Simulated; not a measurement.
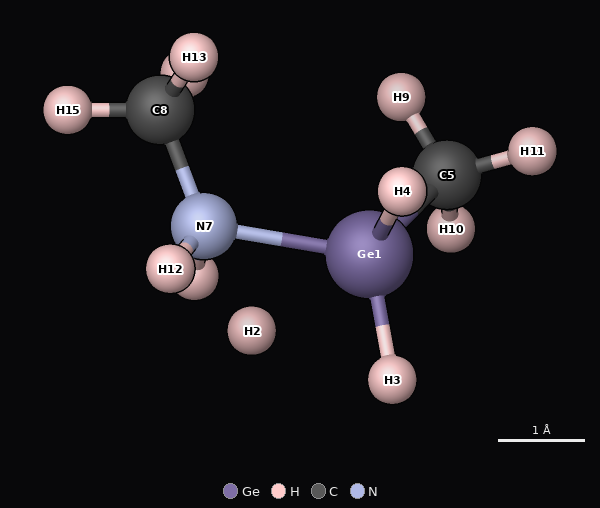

The input geometry (ball-and-stick view, seen at a tilt; atoms are numbered from 1 in the order of the input). Sticks mark near contacts.

# C2H11GeN: molecular dynamics (part 1 of 2)

C2H11GeN, computed with RHF/def2-SVP.

It belongs to a series of runs on one base structure; here: dynamics from the highest image of the converged band. Figures and captions count atoms from 1; the log counts them from 0 in places.

What the program printed:
```
Engine: dft, x86_64-unknown-linux-gnu
Functional definition: HF
  exchange = exact_x
  correlation = 0
1432 factors; integrals over basis functions are off by at most 3.7e-4 eV
mean field evaluation 1: about -60174.6715 eV, gradient 3.0e1 eV
mean field evaluation 2: about -60174.7610 eV, gradient 3.0e1 eV
mean field evaluation 4: about -60177.2911 eV, gradient 3.7e0 eV
mean field evaluation 8: about -60177.3316 eV, gradient 2.0e-1 eV
mean field -60177.33186022 eV, -2211.4761562026 hartree, gradient 1.4e-5 eV, S^2 0.000000; 0 other end points of the search recorded, 0 dependent functions left out
the calculation of the forces begins
reference -60177.33186022 eV, -2211.4761562026 hartree; 31, 31 occupied and 98, 98 virtual orbitals, 1432 factors
md step     0: t =     0.00 fs  T =   300.0 K  F+E_penalty+E_count = -60177.33186022 eV  E_kin = 0.504114 eV  conserved = -60176.82774622 eV  (33 SCF iters)
these checks for a lower state are left out or cut short: starts, cluster_reference, orbital_swaps, neighbouring_geometries, increment
1432 factors; integrals over basis functions are off by at most 3.7e-4 eV
mean field evaluation 16: about -60177.3149 eV, gradient 2.9e-4 eV
mean field -60177.31490456 eV, -2211.4755330934 hartree, gradient 2.0e-5 eV, S^2 0.000000; 0 other end points of the search recorded, 0 dependent functions left out
the calculation of the forces begins
reference -60177.31490456 eV, -2211.4755330934 hartree; 31, 31 occupied and 98, 98 virtual orbitals, 1432 factors
md step     1: t =     0.50 fs  T =   290.1 K  F+E_penalty+E_count = -60177.31490456 eV  E_kin = 0.487454 eV  conserved = -60176.82745102 eV  (31 SCF iters)
[... from here on the SCF iterations and repeated set-up lines of each step are left out, up to the last step ...]
md step     2: t =     1.00 fs  T =   263.3 K  F+E_penalty+E_count = -60177.26904349 eV  E_kin = 0.442516 eV  conserved = -60176.82652719 eV  (31 SCF iters)
md step     3: t =     1.50 fs  T =   228.3 K  F+E_penalty+E_count = -60177.20886524 eV  E_kin = 0.383564 eV  conserved = -60176.82530109 eV  (31 SCF iters)
md step     4: t =     2.00 fs  T =   195.9 K  F+E_penalty+E_count = -60177.15350022 eV  E_kin = 0.329237 eV  conserved = -60176.82426365 eV  (32 SCF iters)
md step     5: t =     2.50 fs  T =   175.7 K  F+E_penalty+E_count = -60177.11906008 eV  E_kin = 0.295215 eV  conserved = -60176.82384502 eV  (25 SCF iters)
md step     6: t =     3.00 fs  T =   171.3 K  F+E_penalty+E_count = -60177.11208211 eV  E_kin = 0.287897 eV  conserved = -60176.82418500 eV  (26 SCF iters)
md step     7: t =     3.50 fs  T =   179.9 K  F+E_penalty+E_count = -60177.12738977 eV  E_kin = 0.302328 eV  conserved = -60176.82506196 eV  (31 SCF iters)
md step     8: t =     4.00 fs  T =   193.6 K  F+E_penalty+E_count = -60177.15142289 eV  E_kin = 0.325389 eV  conserved = -60176.82603391 eV  (32 SCF iters)
md step     9: t =     4.50 fs  T =   203.7 K  F+E_penalty+E_count = -60177.16898677 eV  E_kin = 0.342313 eV  conserved = -60176.82667372 eV  (31 SCF iters)
md step    10: t =     5.00 fs  T =   204.2 K  F+E_penalty+E_count = -60177.16988869 eV  E_kin = 0.343141 eV  conserved = -60176.82674753 eV  (31 SCF iters)
md step    11: t =     5.50 fs  T =   194.2 K  F+E_penalty+E_count = -60177.15267327 eV  E_kin = 0.326399 eV  conserved = -60176.82627420 eV  (31 SCF iters)
md step    12: t =     6.00 fs  T =   177.9 K  F+E_penalty+E_count = -60177.12443531 eV  E_kin = 0.298950 eV  conserved = -60176.82548494 eV  (32 SCF iters)
md step    13: t =     6.50 fs  T =   162.2 K  F+E_penalty+E_count = -60177.09727662 eV  E_kin = 0.272562 eV  conserved = -60176.82471507 eV  (31 SCF iters)
md step    14: t =     7.00 fs  T =   154.0 K  F+E_penalty+E_count = -60177.08310654 eV  E_kin = 0.258849 eV  conserved = -60176.82425734 eV  (31 SCF iters)
md step    15: t =     7.50 fs  T =   157.6 K  F+E_penalty+E_count = -60177.08907695 eV  E_kin = 0.264838 eV  conserved = -60176.82423874 eV  (26 SCF iters)
md step    16: t =     8.00 fs  T =   173.1 K  F+E_penalty+E_count = -60177.11551557 eV  E_kin = 0.290913 eV  conserved = -60176.82460299 eV  (31 SCF iters)
md step    17: t =     8.50 fs  T =   197.3 K  F+E_penalty+E_count = -60177.15669240 eV  E_kin = 0.331504 eV  conserved = -60176.82518834 eV  (32 SCF iters)
md step    18: t =     9.00 fs  T =   224.6 K  F+E_penalty+E_count = -60177.20330691 eV  E_kin = 0.377487 eV  conserved = -60176.82581945 eV  (32 SCF iters)
md step    19: t =     9.50 fs  T =   249.3 K  F+E_penalty+E_count = -60177.24533411 eV  E_kin = 0.418996 eV  conserved = -60176.82633840 eV  (31 SCF iters)
md step    20: t =    10.00 fs  T =   266.6 K  F+E_penalty+E_count = -60177.27463777 eV  E_kin = 0.448038 eV  conserved = -60176.82659971 eV  (31 SCF iters)
md step    21: t =    10.50 fs  T =   274.3 K  F+E_penalty+E_count = -60177.28732919 eV  E_kin = 0.460850 eV  conserved = -60176.82647905 eV  (33 SCF iters)
md step    22: t =    11.00 fs  T =   273.6 K  F+E_penalty+E_count = -60177.28564795 eV  E_kin = 0.459719 eV  conserved = -60176.82592864 eV  (31 SCF iters)
md step    23: t =    11.50 fs  T =   269.8 K  F+E_penalty+E_count = -60177.27850635 eV  E_kin = 0.453449 eV  conserved = -60176.82505772 eV  (32 SCF iters)
md step    24: t =    12.00 fs  T =   271.1 K  F+E_penalty+E_count = -60177.27965199 eV  E_kin = 0.455511 eV  conserved = -60176.82414083 eV  (32 SCF iters)
md step    25: t =    12.50 fs  T =   285.6 K  F+E_penalty+E_count = -60177.30341637 eV  E_kin = 0.479909 eV  conserved = -60176.82350725 eV  (30 SCF iters)
md step    26: t =    13.00 fs  T =   319.2 K  F+E_penalty+E_count = -60177.35977868 eV  E_kin = 0.536420 eV  conserved = -60176.82335834 eV  (30 SCF iters)
md step    27: t =    13.50 fs  T =   373.6 K  F+E_penalty+E_count = -60177.45147591 eV  E_kin = 0.627813 eV  conserved = -60176.82366245 eV  (31 SCF iters)
md step    28: t =    14.00 fs  T =   446.5 K  F+E_penalty+E_count = -60177.57460282 eV  E_kin = 0.750308 eV  conserved = -60176.82429466 eV  (31 SCF iters)
md step    29: t =    14.50 fs  T =   532.8 K  F+E_penalty+E_count = -60177.72067671 eV  E_kin = 0.895276 eV  conserved = -60176.82540050 eV  (31 SCF iters)
md step    30: t =    15.00 fs  T =   623.2 K  F+E_penalty+E_count = -60177.87498988 eV  E_kin = 1.047258 eV  conserved = -60176.82773235 eV  (30 SCF iters)
md step    31: t =    15.50 fs  T =   699.1 K  F+E_penalty+E_count = -60178.00701284 eV  E_kin = 1.174713 eV  conserved = -60176.83229989 eV  (30 SCF iters)
md step    32: t =    16.00 fs  T =   727.1 K  F+E_penalty+E_count = -60178.05988323 eV  E_kin = 1.221872 eV  conserved = -60176.83801157 eV  (31 SCF iters)
md step    33: t =    16.50 fs  T =   677.3 K  F+E_penalty+E_count = -60177.97529656 eV  E_kin = 1.138108 eV  conserved = -60176.83718881 eV  (31 SCF iters)
md step    34: t =    17.00 fs  T =   585.2 K  F+E_penalty+E_count = -60177.80493204 eV  E_kin = 0.983344 eV  conserved = -60176.82158813 eV  (31 SCF iters)
md step    35: t =    17.50 fs  T =   578.9 K  F+E_penalty+E_count = -60177.78475942 eV  E_kin = 0.972826 eV  conserved = -60176.81193356 eV  (33 SCF iters)
md step    36: t =    18.00 fs  T =   721.6 K  F+E_penalty+E_count = -60178.04027488 eV  E_kin = 1.212567 eV  conserved = -60176.82770773 eV  (33 SCF iters)
md step    37: t =    18.50 fs  T =   903.7 K  F+E_penalty+E_count = -60178.35864565 eV  E_kin = 1.518532 eV  conserved = -60176.84011380 eV  (32 SCF iters)
md step    38: t =    19.00 fs  T =  1011.1 K  F+E_penalty+E_count = -60178.53728534 eV  E_kin = 1.698974 eV  conserved = -60176.83831115 eV  (32 SCF iters)
md step    39: t =    19.50 fs  T =  1034.2 K  F+E_penalty+E_count = -60178.57015814 eV  E_kin = 1.737789 eV  conserved = -60176.83236870 eV  (32 SCF iters)
md step    40: t =    20.00 fs  T =  1013.9 K  F+E_penalty+E_count = -60178.53166567 eV  E_kin = 1.703725 eV  conserved = -60176.82794089 eV  (32 SCF iters)
md step    41: t =    20.50 fs  T =   988.1 K  F+E_penalty+E_count = -60178.48590534 eV  E_kin = 1.660367 eV  conserved = -60176.82553796 eV  (32 SCF iters)
md step    42: t =    21.00 fs  T =   979.5 K  F+E_penalty+E_count = -60178.47030475 eV  E_kin = 1.645961 eV  conserved = -60176.82434384 eV  (32 SCF iters)
md step    43: t =    21.50 fs  T =  1000.0 K  F+E_penalty+E_count = -60178.50422001 eV  E_kin = 1.680436 eV  conserved = -60176.82378406 eV  (34 SCF iters)
md step    44: t =    22.00 fs  T =  1054.8 K  F+E_penalty+E_count = -60178.59643913 eV  E_kin = 1.772524 eV  conserved = -60176.82391465 eV  (33 SCF iters)
md step    45: t =    22.50 fs  T =  1141.8 K  F+E_penalty+E_count = -60178.74410195 eV  E_kin = 1.918609 eV  conserved = -60176.82549297 eV  (33 SCF iters)
md step    46: t =    23.00 fs  T =  1245.0 K  F+E_penalty+E_count = -60178.92183024 eV  E_kin = 2.092021 eV  conserved = -60176.82980954 eV  (33 SCF iters)
md step    47: t =    23.50 fs  T =  1325.7 K  F+E_penalty+E_count = -60179.06517841 eV  E_kin = 2.227672 eV  conserved = -60176.83750602 eV  (30 SCF iters)
md step    48: t =    24.00 fs  T =  1324.6 K  F+E_penalty+E_count = -60179.07025448 eV  E_kin = 2.225894 eV  conserved = -60176.84436023 eV  (30 SCF iters)
md step    49: t =    24.50 fs  T =  1212.0 K  F+E_penalty+E_count = -60178.87289453 eV  E_kin = 2.036551 eV  conserved = -60176.83634306 eV  (31 SCF iters)
md step    50: t =    25.00 fs  T =  1086.3 K  F+E_penalty+E_count = -60178.63816738 eV  E_kin = 1.825366 eV  conserved = -60176.81280121 eV  (32 SCF iters)
md step    51: t =    25.50 fs  T =  1117.3 K  F+E_penalty+E_count = -60178.69472926 eV  E_kin = 1.877567 eV  conserved = -60176.81716233 eV  (33 SCF iters)
md step    52: t =    26.00 fs  T =  1275.8 K  F+E_penalty+E_count = -60178.98461427 eV  E_kin = 2.143749 eV  conserved = -60176.84086564 eV  (33 SCF iters)
md step    53: t =    26.50 fs  T =  1379.5 K  F+E_penalty+E_count = -60179.16304015 eV  E_kin = 2.318124 eV  conserved = -60176.84491574 eV  (33 SCF iters)
md step    54: t =    27.00 fs  T =  1358.5 K  F+E_penalty+E_count = -60179.11932020 eV  E_kin = 2.282739 eV  conserved = -60176.83658124 eV  (32 SCF iters)
md step    55: t =    27.50 fs  T =  1260.5 K  F+E_penalty+E_count = -60178.94651915 eV  E_kin = 2.118144 eV  conserved = -60176.82837546 eV  (32 SCF iters)
md step    56: t =    28.00 fs  T =  1153.0 K  F+E_penalty+E_count = -60178.76086766 eV  E_kin = 1.937475 eV  conserved = -60176.82339252 eV  (31 SCF iters)
md step    57: t =    28.50 fs  T =  1081.9 K  F+E_penalty+E_count = -60178.63905447 eV  E_kin = 1.817945 eV  conserved = -60176.82110995 eV  (32 SCF iters)
md step    58: t =    29.00 fs  T =  1069.5 K  F+E_penalty+E_count = -60178.61789312 eV  E_kin = 1.797165 eV  conserved = -60176.82072764 eV  (33 SCF iters)
md step    59: t =    29.50 fs  T =  1119.9 K  F+E_penalty+E_count = -60178.70385442 eV  E_kin = 1.881931 eV  conserved = -60176.82192313 eV  (32 SCF iters)
md step    60: t =    30.00 fs  T =  1221.5 K  F+E_penalty+E_count = -60178.87748720 eV  E_kin = 2.052554 eV  conserved = -60176.82493277 eV  (33 SCF iters)
md step    61: t =    30.50 fs  T =  1345.0 K  F+E_penalty+E_count = -60179.09055379 eV  E_kin = 2.260090 eV  conserved = -60176.83046351 eV  (33 SCF iters)
md step    62: t =    31.00 fs  T =  1439.8 K  F+E_penalty+E_count = -60179.25831455 eV  E_kin = 2.419474 eV  conserved = -60176.83884010 eV  (33 SCF iters)
md step    63: t =    31.50 fs  T =  1438.4 K  F+E_penalty+E_count = -60179.26351184 eV  E_kin = 2.417113 eV  conserved = -60176.84639849 eV  (32 SCF iters)
md step    64: t =    32.00 fs  T =  1302.0 K  F+E_penalty+E_count = -60179.02785414 eV  E_kin = 2.187915 eV  conserved = -60176.83993960 eV  (32 SCF iters)
md step    65: t =    32.50 fs  T =  1120.4 K  F+E_penalty+E_count = -60178.69752112 eV  E_kin = 1.882646 eV  conserved = -60176.81487516 eV  (33 SCF iters)
md step    66: t =    33.00 fs  T =  1082.5 K  F+E_penalty+E_count = -60178.63221600 eV  E_kin = 1.818965 eV  conserved = -60176.81325064 eV  (32 SCF iters)
md step    67: t =    33.50 fs  T =  1201.1 K  F+E_penalty+E_count = -60178.85535059 eV  E_kin = 2.018377 eV  conserved = -60176.83697366 eV  (32 SCF iters)
md step    68: t =    34.00 fs  T =  1301.4 K  F+E_penalty+E_count = -60179.03057491 eV  E_kin = 2.186879 eV  conserved = -60176.84369546 eV  (31 SCF iters)
md step    69: t =    34.50 fs  T =  1292.8 K  F+E_penalty+E_count = -60179.00928202 eV  E_kin = 2.172437 eV  conserved = -60176.83684522 eV  (32 SCF iters)
md step    70: t =    35.00 fs  T =  1207.3 K  F+E_penalty+E_count = -60178.85821440 eV  E_kin = 2.028682 eV  conserved = -60176.82953255 eV  (33 SCF iters)
md step    71: t =    35.50 fs  T =  1102.4 K  F+E_penalty+E_count = -60178.67763518 eV  E_kin = 1.852491 eV  conserved = -60176.82514446 eV  (33 SCF iters)
md step    72: t =    36.00 fs  T =  1018.3 K  F+E_penalty+E_count = -60178.53417750 eV  E_kin = 1.711206 eV  conserved = -60176.82297140 eV  (33 SCF iters)
md step    73: t =    36.50 fs  T =   976.3 K  F+E_penalty+E_count = -60178.46266543 eV  E_kin = 1.640589 eV  conserved = -60176.82207624 eV  (33 SCF iters)
md step    74: t =    37.00 fs  T =   985.1 K  F+E_penalty+E_count = -60178.47748729 eV  E_kin = 1.655288 eV  conserved = -60176.82219905 eV  (33 SCF iters)
md step    75: t =    37.50 fs  T =  1042.7 K  F+E_penalty+E_count = -60178.57593153 eV  E_kin = 1.752133 eV  conserved = -60176.82379880 eV  (32 SCF iters)
md step    76: t =    38.00 fs  T =  1132.9 K  F+E_penalty+E_count = -60178.73163321 eV  E_kin = 1.903717 eV  conserved = -60176.82791650 eV  (32 SCF iters)
md step    77: t =    38.50 fs  T =  1217.5 K  F+E_penalty+E_count = -60178.88119101 eV  E_kin = 2.045813 eV  conserved = -60176.83537800 eV  (30 SCF iters)
md step    78: t =    39.00 fs  T =  1235.6 K  F+E_penalty+E_count = -60178.91963588 eV  E_kin = 2.076214 eV  conserved = -60176.84342141 eV  (29 SCF iters)
md step    79: t =    39.50 fs  T =  1141.7 K  F+E_penalty+E_count = -60178.75813540 eV  E_kin = 1.918441 eV  conserved = -60176.83969445 eV  (29 SCF iters)
md step    80: t =    40.00 fs  T =  1003.8 K  F+E_penalty+E_count = -60178.50307100 eV  E_kin = 1.686689 eV  conserved = -60176.81638242 eV  (30 SCF iters)
md step    81: t =    40.50 fs  T =  1000.7 K  F+E_penalty+E_count = -60178.49381853 eV  E_kin = 1.681568 eV  conserved = -60176.81225039 eV  (31 SCF iters)
md step    82: t =    41.00 fs  T =  1158.3 K  F+E_penalty+E_count = -60178.78309872 eV  E_kin = 1.946324 eV  conserved = -60176.83677462 eV  (30 SCF iters)
md step    83: t =    41.50 fs  T =  1298.6 K  F+E_penalty+E_count = -60179.02769182 eV  E_kin = 2.182073 eV  conserved = -60176.84561872 eV  (30 SCF iters)
md step    84: t =    42.00 fs  T =  1315.8 K  F+E_penalty+E_count = -60179.04977909 eV  E_kin = 2.210967 eV  conserved = -60176.83881234 eV  (29 SCF iters)
md step    85: t =    42.50 fs  T =  1239.1 K  F+E_penalty+E_count = -60178.91274134 eV  E_kin = 2.082209 eV  conserved = -60176.83053207 eV  (30 SCF iters)
md step    86: t =    43.00 fs  T =  1133.7 K  F+E_penalty+E_count = -60178.73024948 eV  E_kin = 1.905037 eV  conserved = -60176.82521208 eV  (31 SCF iters)
md step    87: t =    43.50 fs  T =  1047.8 K  F+E_penalty+E_count = -60178.58324538 eV  E_kin = 1.760754 eV  conserved = -60176.82249160 eV  (35 SCF iters)
md step    88: t =    44.00 fs  T =  1008.1 K  F+E_penalty+E_count = -60178.51541831 eV  E_kin = 1.693950 eV  conserved = -60176.82146798 eV  (32 SCF iters)
these checks for a lower state are left out or cut short: starts, cluster_reference, orbital_swaps, neighbouring_geometries, increment
1427 factors; integrals over basis functions are off by at most 4.5e-4 eV
mean field -60178.54356623 eV, -2211.5206855771 hartree, gradient 8.6e-6 eV, S^2 0.000000; 0 other end points of the search recorded, 0 dependent functions left out
the calculation of the forces begins
reference -60178.54356623 eV, -2211.5206855771 hartree; 31, 31 occupied and 98, 98 virtual orbitals, 1427 factors
1427 factors; integrals over basis functions are off by at most 4.5e-4 eV
mean field -60178.54356623 eV, -2211.5206855771 hartree, gradient 8.6e-6 eV, S^2 0.000000; 1 other end points of the search recorded, 0 dependent functions left out
the calculation of the forces begins
reference -60178.54356623 eV, -2211.5206855771 hartree; 31, 31 occupied and 98, 98 virtual orbitals, 1427 factors
md step    89: t =    44.50 fs  T =  1024.6 K  F+E_penalty+E_count = -60178.54356623 eV  E_kin = 1.721779 eV  conserved = -60176.82178703 eV  (36 SCF iters)
```

Time and hardware: a run of the calculation behind this (15 atoms in its input) needed 5.7 min of wall time on 2 threads of Intel Xeon Platinum 8259CL (Skylake/Cascade Lake), with a peak memory of 0.33 GiB. Launch command: `dft run input.yaml --threads 2 --pin off --max-ram 3072MiB --backend cpu --events-out ev --progress --plain --runs-dir out`. The host was shared, so the time is rough. The program was a development build.
